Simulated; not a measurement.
# Dielectric response of Li2O (111) films, part 4 of 4

Wanted: ε of antifluorite Li2O (111) by finite fields on slabs, and the band edges against the vacuum where run.

Plane-wave DFT, PBE, built-in PAW (the session's first sound run).

So far, gap on the k-mesh (eV): step 2 (relaxation, 6 atoms, units 2) 2.88; step 17 (atoms held, 15 atoms, units 5, field 0.1 V/Å) 2.53; step 18 (single point, 15 atoms, units 5, field -0.1 V/Å) 2.53; step 20 (field on, atoms free, 15 atoms, units 5, field 0.05 V/Å) 2.90; step 21 (field on, atoms free, 15 atoms, units 5, field -0.05 V/Å) 2.90.

**22. Response with the atoms relaxed, 15 atoms, units 5**

This step: plane-wave DFT, PBE, built-in PAW; response to a field along the normal, atoms relaxed.

Local field over the applied field, running mean. From the potentials at -0.05 and 0.05 V/Å; running mean over 2.667 Å, taken twice. Local field over applied field against z:

```csv
z (Å),local field over applied field
6,0.957
8,0.480
10,0.107
12,0.135
14,0.126
16,0.126
18,0.135
20,0.107
22,0.479
24,0.956
```

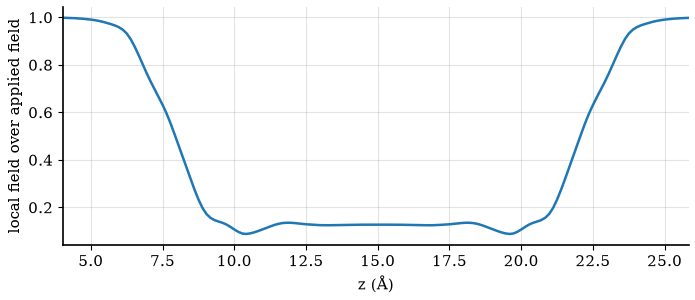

Local field over applied field against z.

The induced dipole is that of a conductor 12.95 Å thick.

**23. Electronic ε from the series**

This step: plane-wave DFT, PBE, built-in PAW; permittivity from the thickness series, atoms held.

Each added layer adds t(1 − 1/ε) to the dipole term, so the slope against thickness gives ε without a choice of where the film ends.

This step gave:

| Item | Value |
| --- | --- |
| slope | 0.6579 |
| intercept of the fit | 2.180 Å |
| ε of the interior | 2.923 |

Equivalent conductor thickness against distance between the outer atoms:

```csv
distance between the outer atoms (Å),equivalent conductor thickness (Å)
3.93,4.76
6.60,6.53
11.95,10.0
```

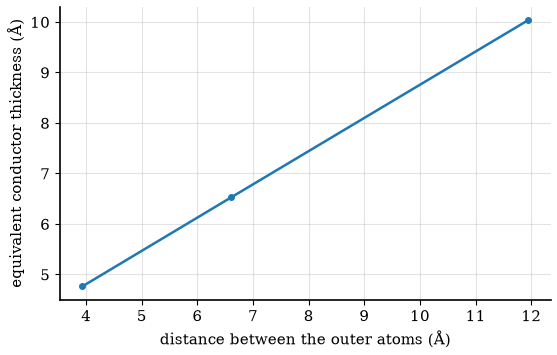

Equivalent conductor thickness against distance between the outer atoms.

By hand, from the thinnest and the thickest film: slope = (10.038 − 4.763) / (11.947 − 3.930) = 0.658, so ε = 1/(1 − 0.658) = 2.92.

**24. Static ε from the series**

This step: plane-wave DFT, PBE, built-in PAW; permittivity from the thickness series, atoms relaxed.

The same fit for the relaxed films. The nearer its slope lies to 1, the more ε hangs on small errors.

Numbers from this step:

```yaml
slope: 0.8737
intercept_of_the_fit: 2.506 Å
eps_of_the_interior: 7.921
```

The equivalent conductor thickness by distance between the outer atoms:

```csv
distance between the outer atoms (Å),equivalent conductor thickness (Å)
3.93,5.94
6.60,8.28
11.95,12.9
```

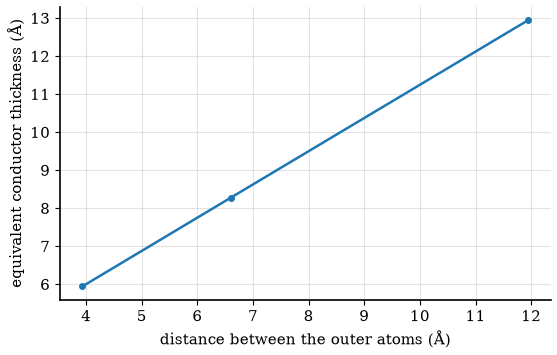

Equivalent conductor thickness against distance between the outer atoms.

By hand, from the thinnest and the thickest film: slope = (12.946 − 5.938) / (11.949 − 3.930) = 0.874, so ε = 1/(1 − 0.874) = 7.93. One nm of such a film has the capacitance of 3.9/7.93 = 0.49 nm of SiO₂ (its equivalent oxide thickness).

**25. The bulk crystal**

This step: plane-wave DFT, PBE, built-in PAW.

System of this step: antifluorite Li2O. It takes space group Fm-3m (No. 225, cubic). The conventional cell has a = 4.620 Å, b = 4.620 Å, c = 4.620 Å, α = 90.00°, β = 90.00°, γ = 90.00°. Nearest to O lie 8 Li at 2.00 Å. Nearest to Li lie 4 O at 2.00 Å. Farther neighbours and most contacts between anions are not listed.

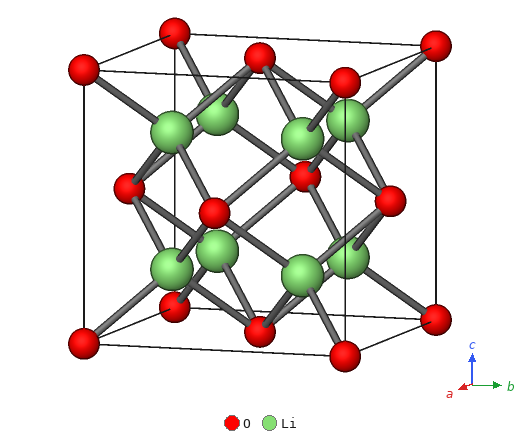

The cell of this step (oxygen red, lithium green). Some periodic images of atoms are drawn too.

Band edges are better read in the bulk than in a thin slab, where confinement and surface states shift them. The bulk run gives them against its mean potential.

input.yaml reads:

```yaml
crystal:
  lattice:
    - [0.0, 2.31, 2.31]
    - [2.31, 0.0, 2.31]
    - [2.31, 2.31, 0.0]
  atoms:
    - { symbol: O, position: [0.0, 0.0, 0.0] }
    - { symbol: Li, position: [0.25, 0.25, 0.25] }
    - { symbol: Li, position: [0.75, 0.75, 0.75] }
kpoints:
  mp_grid: { grid: [10, 10, 10] }
  band_path: { path: [VBM, CBM], npoints: 1 }
hamiltonian:
  xc: pbe
scf:
  occupations: { method: fixed }
  convergence: { dr2_threshold: 1.0e-09 }
output:
  eigenvalues: true
checkpoint:
  write: bulk.run
  compress: false
  write_wavefunctions: false
```

On the command line:

```sh
dft run input.yaml --threads 4 --pin off --max-ram 8192MiB --backend cpu --events-out ev --progress --plain --runs-dir out
```

Numbers of over 12 decimals in the logs are rounded to 6 here.

Output:

```text
[...]
Crystal: 3 atoms, lattice volume = 24.653 Å³
Basis set: ecut = 420 eV, 531 PW (Γ)
Bands: 10, of which v1, the nominal top of the filled ones, is band 6 counted from 1 (5 counted from 0)
Symmetry: 48 space group operations
[...]
k-points: 47 of 1000
[...]
SCF iter   1: F=—  HF=-979.862780 eV  |F-HF|=—  |Δ(HF+E_count)|=         —  Δρ=4.86e-4  dr2=8.78e-6  ethr=1.77e-3  ⟨swp⟩=3.9  Hψ=2442  notcnv=0  defer=58
[...]
SCF iter   8: F=-979.862680 eV  HF=-979.862680 eV  |F-HF|=3.48e-11  |Δ(HF+E_count)|=  3.91e-10  Δρ=4.71e-7  dr2=4.52e-11  ethr=8.33e-12  ⟨swp⟩=3.0  Hψ=1430  notcnv=0
SCF 1 converged in 8 iterations: F = -979.862680 eV  dr2 = 4.52e-11
[...]
SCF converged after 8 iterations
Free energy (F): -979.862680 eV
[...]
Internal energy: -979.862680 eV  (E = F + TS)
E sigma→0 (E₀):  -979.862680 eV
Fermi energy:    2.928061 eV
[...]
--- Band table (eV; the first three rows and the last of 47) ---
[...]
```

Elapsed: 0.82 s, on 4 threads of Arm Neoverse V1, shared host; peak memory 0.26 GiB; 2.1 s of CPU time.

Numbers from this step:

| Property | Result |
| --- | --- |
| gap on the k-mesh | 4.992 eV |
| gap along the path | 4.992 eV |
| smallest direct gap along the path | 5.264 eV |
| gap, the smaller of path and mesh | 4.992 eV |

The gap is 4.99 eV.

**26. Band edges against the vacuum, levels PBE**

This step: plane-wave DFT, PBE, built-in PAW; band edges against the vacuum, bulk levels by PBE.

System of this step: Li2O (111), 5 units. The cell holds 15 atoms: 10 Li and 5 O. Its edges and angles: a = 3.267 Å, b = 3.267 Å, c = 30.003 Å, α = 90.0°, β = 90.0°, γ = 120.0°. It derives from Li2O (antifluorite Li2O). Vacuum lies along c.

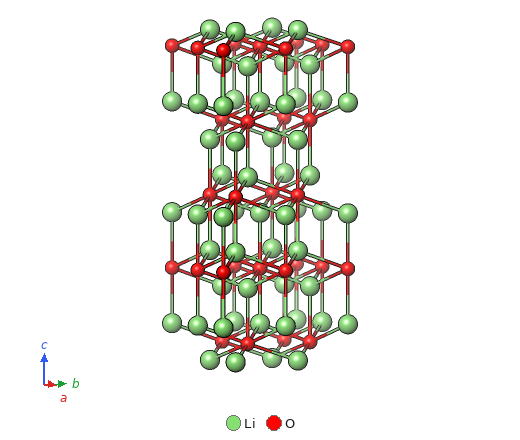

The cell of this step (lithium green, oxygen red). 2×2×1 cells are drawn. Some periodic images of atoms are drawn too.

The averaged potential in the middle of the thickest slab ties the bulk's levels to the vacuum level.

align.yaml reads:

```yaml
surface:
  bulk: { run: bulk.run }
  slab: { run: rel5.run, axis: 3 }
  face: plus
  period: 2.66736
```

On the command line:

```sh
dft align-bands align.yaml -- --threads 4 --pin off
```

Output:

```text
plus face
ionisation energy 3.943 eV
electron affinity -1.049 eV
  bulk: levels by pbe on the potential of pbe; from 13.67 to 16.34 Å its average varies by 0.0102 eV and climbs by -0.0000; the bulk's density to 0.19 %; the bulk's run parts from the cell's at basis.xc_grid, basis.xc_grid of the levels' run
  vacuum: slopes by 0.0000 eV/Å; line-up 5.5483 eV
  the slab's own level stands -0.004 eV from the bulk's
  of the slab's run: its band edges are its mesh's, and a band can turn off it. A run with kpoints.band_path: { path: [VBM, CBM], npoints: 1 } finds the zone's
```

Run time: 2.1 s. Hardware: 4 threads.

Numbers from this step:

* ionisation energy: 3.943 eV
* electron affinity: -1.049 eV
* slab level shift: -0.004262 eV

Check by hand: ionisation energy less affinity, 3.94 − (-1.05) = 4.99 eV, is the bulk gap at this level.

The program warns that the averaged potential varies by 0.01 eV in the slab's middle, which these edges carry as an error.

**27. The bulk with HSE06**

This step: plane-wave DFT, HSE06, built-in PAW.

System of this step: antifluorite Li2O. It takes space group Fm-3m (No. 225, cubic). The conventional cell has a = 4.620 Å, b = 4.620 Å, c = 4.620 Å, α = 90.00°, β = 90.00°, γ = 90.00°. Nearest to O lie 8 Li at 2.00 Å. Nearest to Li lie 4 O at 2.00 Å. Farther neighbours and most contacts between anions are not listed.

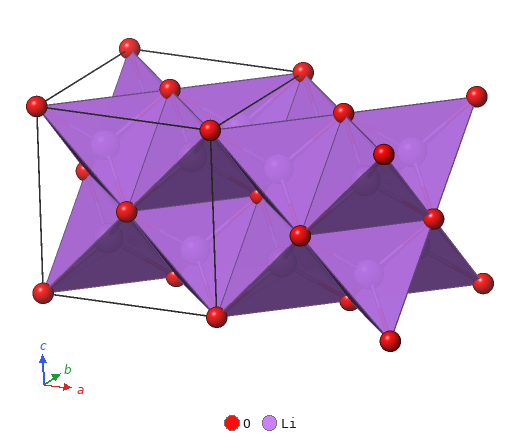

The cell of this step (oxygen red, lithium purple). 2×1×1 conventional cells are drawn. Some periodic images of atoms are drawn too.

A hybrid functional removes part of the gap error, and is affordable in the small bulk cell.

input.yaml, the sections that differ from step 25:

```yaml
kpoints:
  mp_grid: { grid: [8, 8, 8] }
hamiltonian:
  xc: hse06
scf:
  occupations: { method: fixed }
  convergence: { dr2_threshold: 1.0e-08 }
checkpoint:
  write: bulk-hse.run
  compress: false
  write_wavefunctions: false
# crystal, output: as in step 25
```

On the command line:

```sh
dft run input.yaml --threads 4 --pin off --max-ram 8192MiB --backend cpu --events-out ev --progress --plain --runs-dir out
```

Output:

```text
[...]
davidson cushion auto → on  (no smearing: the cushion is to keep the highest requested band from converging to the state above it; pin scf.eigensolver.cushion to override)
Crystal: 3 atoms, lattice volume = 24.653 Å³
Basis set: ecut = 420 eV, 531 PW (Γ)
Bands: 10, of which v1, the nominal top of the filled ones, is band 6 counted from 1 (5 counted from 0)
Symmetry: 48 space group operations
[...]
k-points: 29 of 512
[...]
SCF iter   1: F=—  HF=-979.862739 eV  |F-HF|=—  |Δ(HF+E_count)|=         —  Δρ=8.41e-4  dr2=1.12e-4  ethr=1.77e-3  ⟨swp⟩=2.0  Hψ=2180  notcnv=0
[...]
SCF iter   2: F=-979.862811 eV  HF=-979.862817 eV  |F-HF|=5.71e-6  |Δ(HF+E_count)|=   7.77e-5  Δρ=5.50e-4  dr2=3.87e-5  ethr=9.30e-7  ⟨swp⟩=3.6  Hψ=951  notcnv=0
SCF 1 stopped early in 2 iterations: F = -979.862811 eV  dr2 = 3.87e-5
[...]
Exchange kernel: α = 0.2500, screened, ω = 0.2079 Å⁻¹, Wigner–Seitz truncation, v(0) = 1046.8546 eV·Å³, q-mesh 8×8×8, nearest image of the exchange supercell L = 26.13 Å, pair-density grid 15×15×15, without the augmentation charges, whose exchange is taken in its separable form by FFT convolution over the k-point mesh (sized by the pseudopotential files, 18×18×18 at the most), smooth part of the exact exchange by density-matrix convolution
Frozen-core exchange: fock
SCF iter   1: F=—  HF=-979.821155 eV  |F-HF|=—  |Δ(HF+E_count)|=         —  Δρ=6.36e-3  dr2=1.12e-2  ethr=3.23e-6  ⟨swp⟩=5.8  Hψ=1383  notcnv=0
[...]
SCF iter   7: F=-979.820748 eV  HF=-979.820749 eV  |F-HF|=9.09e-8  |Δ(HF+E_count)|=   9.86e-6  Δρ=2.49e-5  dr2=1.30e-6  ethr=3.81e-9  ⟨swp⟩=4.0  Hψ=1102  notcnv=0
SCF 2 stopped early in 7 iterations: F = -979.820748 eV  dr2 = 1.30e-6
hybrid outer 1: dexx = +3.404e-3 eV, tail = 5.53e-6 eV
[...]
Frozen-core exchange: fock
SCF iter   1: F=—  HF=-979.820792 eV  |F-HF|=—  |Δ(HF+E_count)|=         —  Δρ=4.25e-5  dr2=6.07e-7  ethr=2.30e-7  ⟨swp⟩=2.4  Hψ=713  notcnv=0
[...]
SCF iter   2: F=-979.820792 eV  HF=-979.820792 eV  |F-HF|=6.15e-9  |Δ(HF+E_count)|=   4.05e-8  Δρ=6.65e-6  dr2=9.46e-9  ethr=2.22e-11  ⟨swp⟩=2.5  Hψ=1701  notcnv=0
SCF 3 converged in 2 iterations: F = -979.820792 eV  dr2 = 9.46e-9
hybrid outer 2: dexx = +3.425e-8 eV, tail = 2.39e-8 eV, Δε = 1.79e-3 eV (about 1.43e-4 eV left of the loop's levels)
hybrid SCF converged: 2 outer / 9 inner (+2 warm-up), last move |dexx| = 3.42e-8 eV, tail = 2.39e-8 eV
[...]
Free energy (F): -979.820792 eV
Frozen-core exchange: fock
[...]
Internal energy: -979.820792 eV  (E = F + TS)
E sigma→0 (E₀):  -979.820792 eV
Fermi energy:    1.714732 eV
[...]
--- Band table (eV; the first three rows and the last of 29) ---
[...]
```

Elapsed: 4.8 s, on 4 threads; peak memory 1.2 GiB.

Numbers from this step:

```yaml
gap_on_the_k_mesh: 6.582 eV
```

The gap is 6.58 eV.

**28. Band edges against the vacuum, levels HSE06**

This step: plane-wave DFT, PBE, built-in PAW; band edges against the vacuum, bulk levels by HSE06.

System of this step: Li2O (111), 5 units. The cell holds 15 atoms: 10 Li and 5 O. Cell: a = 3.267 Å, b = 3.267 Å, c = 30.003 Å, α = 90.0°, β = 90.0°, γ = 120.0°. It derives from Li2O (antifluorite Li2O). Vacuum lies along c.

The same line-up with the hybrid's levels.

align.yaml reads:

```yaml
surface:
  bulk: { run: bulk.run, levels_from: { run: bulk-hse.run } }
  slab: { run: rel5.run, axis: 3 }
  face: plus
  period: 2.66736
```

On the command line:

```sh
dft align-bands align.yaml -- --threads 4 --pin off
```

Output:

```text
plus face
ionisation energy 5.156 eV
electron affinity -1.426 eV
  bulk: levels by hse06 on the potential of pbe; from 13.67 to 16.34 Å its average varies by 0.0102 eV and climbs by -0.0000; the bulk's density to 0.19 %; the bulk's run parts from the cell's at basis.xc_grid, basis.xc_grid of the levels' run
  vacuum: slopes by 0.0000 eV/Å; line-up 5.5483 eV
  of the bulk's run: of the levels' run: its band edges are its mesh's, and a band can turn off it. A run with kpoints.band_path: { path: [VBM, CBM], npoints: 1 } finds the zone's; its band edges are of a coarser mesh than the slab's or the interface's, whose density can shift them: a run under levels_from is taken as it is
[...]
```

Elapsed: 0.09 s, on 4 threads.

Numbers from this step:

| Item | Value |
| --- | --- |
| ionisation energy | 5.156 eV |
| electron affinity | -1.426 eV |

Check by hand: ionisation energy less affinity, 5.16 − (-1.43) = 6.58 eV, is the bulk gap at this level.

The program warns that the averaged potential varies by 0.01 eV in the slab's middle, which these edges carry as an error.

**29. A changed input: efield.amplitude = 0.2**

This step: plane-wave DFT, PBE, built-in PAW.

System of this step: Li2O (111), 2 units. The cell holds 6 atoms: 4 Li and 2 O. Cell: a = 3.267 Å, b = 3.267 Å, c = 22.001 Å, α = 90.0°, β = 90.0°, γ = 120.0°. It derives from Li2O (antifluorite Li2O). Vacuum lies along c.

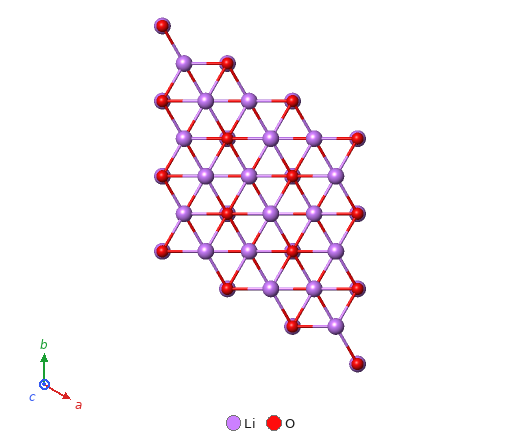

The cell of this step (lithium purple, oxygen red). 3×3×1 cells are drawn. Some periodic images of atoms are drawn too.

A run with a changed input: it repeats the earlier run at 0.1 V/Å, 2 units with efield.amplitude from 0.1 to 0.2.

input.yaml reads:

```yaml
crystal:
  lattice:
    - [3.2668333279, -2.9e-09, 0.0]
    - [-1.6334166614, 2.8291606533, 0.0]
    - [0.0, 0.0, 22.0010373655]
  atoms:
    - { symbol: Li, position: [0.6666666667, 0.3333333333, 0.4106945973] }
    - { symbol: O, position: [0.3333333333, 0.6666666667, 0.4388256574] }
    - { symbol: Li, position: [0.0, 0.0, 0.469498444] }
    - { symbol: Li, position: [0.3333333333, 0.6666666667, 0.530501556] }
    - { symbol: O, position: [0.0, 0.0, 0.5611743453] }
    - { symbol: Li, position: [0.6666666667, 0.3333333333, 0.5893054] }
kpoints:
  mp_grid: { grid: [12, 12, 1] }
hamiltonian:
  xc: pbe
scf:
  occupations: { method: fixed }
  convergence: { dr2_threshold: 1.0e-10 }
efield:
  axis: 3
  dipole_correction: true
  ramp_position: 0.97
  ramp_width: 0.06
  amplitude: 0.2
output:
  write_potential: true
  write_density: true
  volumetric_format: npy
```

On the command line:

```sh
dft run input.yaml --threads 4 --pin off --max-ram 8192MiB --backend cpu --events-out ev --progress --plain --runs-dir out
```

Output:

```text
[...]
Crystal: 6 atoms, lattice volume = 203.342 Å³
Basis set: ecut = 420 eV, 4069 PW (Γ)
Bands: 18, of which v1, the nominal top of the filled ones, is band 12 counted from 1 (11 counted from 0)
Symmetry: 6 space group operations
k-points: 19 of 144 (time reversal used)
[...]
SCF iter   1: F=—  HF=-1965.712024 eV  |F-HF|=—  |Δ(HF+E_count)|=         —  Δρ=7.79e-2  dr2=1.86e1  ethr=3.10e-3  p=0.073 e·Å  D=6.47e-2 V/Å  ΔV_dip=-1.42 eV  dr2_dipole=2.18e-3  V_vac-E_F(+/−)=17.15/14.59 eV  ⟨swp⟩=5.6  Hψ=1725  notcnv=0  defer=70
[...]
SCF iter  13: F=-1959.113830 eV  HF=-1959.113830 eV  |F-HF|=6.14e-12  |Δ(HF+E_count)|=  5.91e-12  Δρ=9.43e-8  dr2=1.50e-11  ethr=1.00e-12  p=0.049 e·Å  D=4.34e-2 V/Å  ΔV_dip=-0.95 eV  dr2_dipole=9.42e-15  V_vac-E_F(+/−)=5.38/2.35 eV  ⟨swp⟩=11.7  Hψ=1822  notcnv=0
SCF 1 converged in 13 iterations: F = -1959.113830 eV  dr2 = 1.50e-11
[...]
SCF converged after 13 iterations
[...]
Free energy (F): -1959.113830 eV
[...]
Internal energy: -1959.113830 eV  (E = F + TS)
E sigma→0 (E₀):  -1959.113830 eV
Fermi energy:    -2.252286 eV
Dipole field:    D = 0.043351 V/Å  (p = 0.048715 e·Å, saw-weighted, corrected)
Work function:   not extracted (applied field tilts the vacuum); planar V_es + V_field profile in the machine report
[...]
--- Band table (eV; the first three rows and the last of 19) ---
  k-point 0: bands = [... 8 lower, -2.5222, -2.5222, -2.2523, -2.2523, 0.2424, 1.0555, 1.1875, 2.5795, ... 2 higher]
  k-point 1: bands = [... 8 lower, -2.6298, -2.5877, -2.3999, -2.2931, 0.3665, 1.1868, 1.2997, 2.7033, ... 2 higher]
  k-point 2: bands = [... 8 lower, -2.8028, -2.7559, -2.7090, -2.4061, 0.7312, 1.5648, 1.6421, 3.0704, ... 2 higher]
  k-point 18: bands = [... 8 lower, -3.8405, -3.3972, -3.0258, -2.8691, 4.8111, 5.4328, 5.8401, 5.9337, ... 2 higher]
```

Run time: 2.7 s. Hardware: 4 threads; peak memory 0.41 GiB.

Numbers from this step:

```
gap on the k-mesh       : 2.495 eV
dipole along the normal : 0.04871 e·Å
```

```csv
quantity,this run,earlier run,difference
dipole along the normal (e·Å),0.04871,0.02433,0.024
gap on the k-mesh (eV),2.495,2.748,-0.25
```

The applied field differs between the two, so the dipoles differ in any case.

Besides the dipole, what moves beyond 0.01 in its unit (for the dipole 0.5 % and 5e-5 e·Å): gap on the k-mesh (-0.253 eV).

**30. Varying the input**

An input spoilt on purpose, to show how the run answers: it repeats the earlier run at 0.1 V/Å, 2 units with efield.ramp_position from 0.97 to 0.475, and scf.max_iter set to 75.

Edit input.yaml of step 29 so:

```diff
@@ -19,2 +19,3 @@
   convergence: { dr2_threshold: 1.0e-10 }
+  max_iter: 75
 efield:
@@ -22,5 +23,5 @@
   dipole_correction: true
-  ramp_position: 0.97
+  ramp_position: 0.475
   ramp_width: 0.06
-  amplitude: 0.2
+  amplitude: 0.1
 output:
```

Output:

```text
Engine: dft, aarch64-unknown-linux-gnu
Pseudopotentials: kind: paw
Pseudopotential: Li, paw, valence charge 3, recommended cutoff 420 eV (normal), Li.paw
Pseudopotential: O, paw, valence charge 6, recommended cutoff 420 eV (normal), O.paw
Functional definition: PBE
  parameter kappa = 0.804
  parameter beta = 0.066725
  exchange = pbe_x(kappa = kappa, mu = beta*pi^2/3)
  correlation = pbe_c(beta = beta)
Crystal: 6 atoms, lattice volume = 203.342 Å³
Basis set: ecut = 420 eV, 4069 PW (Γ)
Bands: 18, of which v1, the nominal top of the filled ones, is band 12 counted from 1 (11 counted from 0)
Symmetry: 6 space group operations
k-points: 19 of 144 (time reversal used)
Non-local potential: Li, projectors of the file, l = 0: 3, l = 1: 2, l = 2: 1
Non-local potential: O, projectors of the file, l = 0: 2, l = 1: 2, l = 2: 1
PAW form: soft (Blöchl's): semilocal exchange-correlation on the pseudo side does not see the compensation charge
PAW one-centre angular grid: Li, 110 points (default); XC on 64 Gauss nodes
PAW one-centre angular grid: O, 110 points (default); XC on 64 Gauss nodes
Initial density: superposition of atomic densities (neutral atoms: chi_scale 0, normalization atom, screened)
Initial wavefunctions: pseudopotential atomic-orbital guess
Functional: x = pbe(κ = 0.804, μ = 0.219515), c = pbe(β = 0.066725)
Error: efield: ion 2 (Li) at fractional coordinate 0.4695 along the field axis lies inside the sawtooth ramp with 2 of the planes that the density is read on at each end, [0.4617, 0.5483] — the ramp must sit in vacuum (an ion there feels the fictitious reversed slope); set or move the ramp (efield.ramp_position / ramp_width) or move the geometry
```

It took 0.13 s on 4 threads; peak memory 0.23 GiB.

The input was rejected at the start.

The program's message: “Error: efield: ion 2 (Li) at fractional coordinate 0.4695 along the field axis lies inside the sawtooth ramp with 2 of the planes that the density is read on at each end, [0.4617, 0.5483] — the ramp m …”

The fault put into the input: the ramp among the atoms.

**31. Summary of results**

| Item | Value |
| --- | --- |
| electronic ε from the thickness series | 2.92 |
| static ε from the thickness series | 7.92 |
| local electronic ε, middle of 5 units | 2.93 |
| ionisation energy, levels by PBE | 3.94 eV |
| electron affinity, levels by PBE | -1.05 eV |
| ionisation energy, levels by HSE06 | 5.16 eV |
| electron affinity, levels by HSE06 | -1.43 eV |

The films give an electronic ε of 2.92 and a static ε of 7.92. The slope of the series and the field inside the thickest film give 2.92 and 2.93, in agreement. Ions raise ε from 2.92 to 7.92. HSE06 levels deepen the valence edge by 1.21 eV on the same PBE surface dipole. The bulk conduction edge lies above the vacuum level: a negative electron affinity. The alignment warns that the averaged potential still varies by 0.01 eV in the slab's middle, which the band edges carry as an error. The in-plane lattice constants are held at typed bulk values. Semilocal functionals tend to overestimate the electronic ε a little.

[Logs are printed without paths, hosts, clocks, repeated set-up lines and the standing remarks that a program may print on its own settings, such as how far it seeks lower states.]

[Hosts, paths, dates, database ids (printed as entryN), source tags and the programs' standing remarks are cut or masked in the printed files.]

[Maps of the electrostatic potential energy from the program leave out the sawtooth potential of an applied field or a dipole correction, so their vacuum need not be flat; planar profiles and work functions include it.]
